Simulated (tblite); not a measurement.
# C6H12N3Si: the cost of one run

Programs: tblite 0.8.0 and PySCF 2.14.0, with density-fitted response routines of our own. Each step states its level of theory. These are calculated values for one molecule in the gas phase, unless marked as measured. Atoms count from 0, in the outputs and in this text.

## Step 1: The starting structure

22 atoms, charge 1, multiplicity 1; geometry from: force field or distance geometry start.

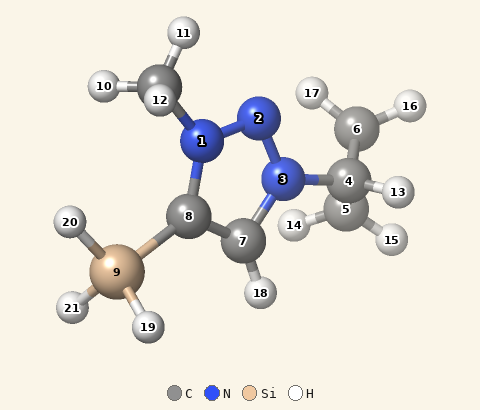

The starting geometry (carbon grey, nitrogen blue, silicon light orange, hydrogen white), atoms numbered.

## Step 2: Geometry optimisation with GFN2-xTB

The job: settings as JSON, then the geometry in Å.

```
{"job": {"kind": "relax", "xc": "GFN2-xTB", "basis": "xTB"}, "charge": 1, "multiplicity": 1}
C      2.127400     1.921900     0.469700
N      1.141700     0.892500     0.149900
N     -0.119100     1.243700     0.075300
N     -0.709000     0.106700    -0.207700
C     -2.169300     0.013500    -0.405000
C     -3.022200    -0.896100     0.427700
C     -3.121600     0.593700     0.592900
C      0.138800    -0.983800    -0.310900
C      1.378900    -0.478000    -0.067900
Si     2.942900    -1.422600    -0.056800
H      2.631100     1.666300     1.398600
H      1.620000     2.889300     0.597900
H      2.834500     2.001300    -0.338200
H     -2.446200     0.121100    -1.461200
H     -2.549500    -1.445800     1.231000
H     -3.843200    -1.408900    -0.038700
H     -4.012400     1.086100     0.228900
H     -2.716500     1.022000     1.499800
H     -0.278600    -1.952100    -0.544100
H      3.206000    -2.024900    -1.382800
H      4.035100    -0.456200     0.251600
H      2.920800    -2.470100     0.983000
```

Launch:

```bash
$ OMP_NUM_THREADS=1 python probes_run.py task.json out
```

This one command runs all jobs of the session in turn.

**Question.** How long does this first job take on 1 thread of Arm Neoverse V1, shared host?

About 1.8 s.
